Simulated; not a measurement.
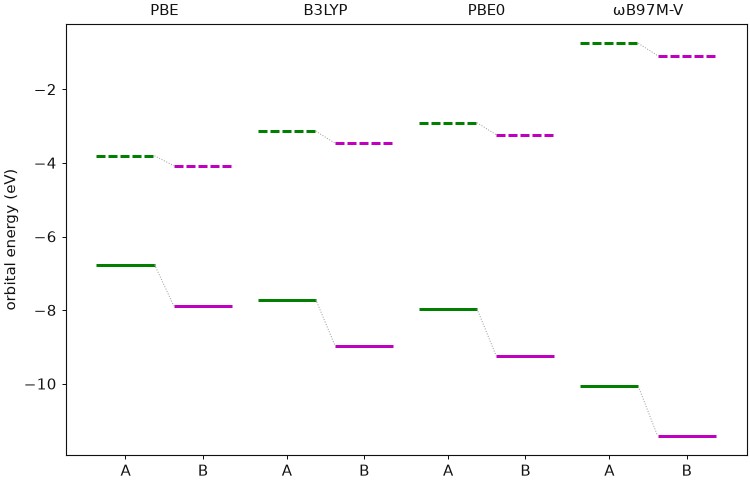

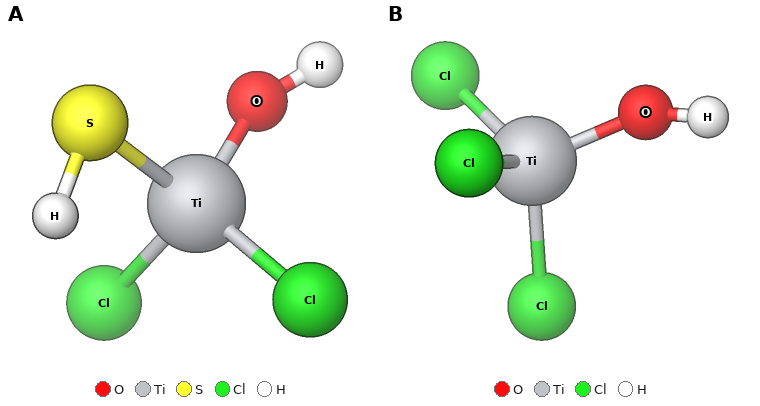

One change: A, TiH₂SOCl₂ (SMILES [OH][Ti]([SH])([Cl])[Cl]), becomes B, TiHOCl₃ (SMILES [OH][Ti]([Cl])([Cl])[Cl]). SH on Ti is replaced by Cl. HOMO (solid) and LUMO (dashed) computed in def2-TZVPP at PBE0-D4/def2-TZVP geometries, both minima by their frequencies, gas phase.

What does the change do to HOMO and LUMO?

PBE: the HOMO falls by 1.12 eV, the LUMO falls by 0.27 eV, and the separation goes from 2.96 to 3.81 eV. B3LYP: the HOMO falls by 1.26 eV, the LUMO falls by 0.33 eV, and the separation goes from 4.58 to 5.50 eV. PBE0: the HOMO falls by 1.29 eV, the LUMO falls by 0.33 eV, and the separation goes from 5.06 to 6.02 eV. ωB97M-V: the HOMO falls by 1.35 eV, the LUMO falls by 0.33 eV, and the separation goes from 9.32 to 10.33 eV.

Do the functionals agree on the effect?

They agree on the direction for both levels; the HOMO shift lies between −1.35 and −1.12 eV and the LUMO shift between −0.33 and −0.27 eV, while the separations themselves differ by up to 6.5 eV between functionals.
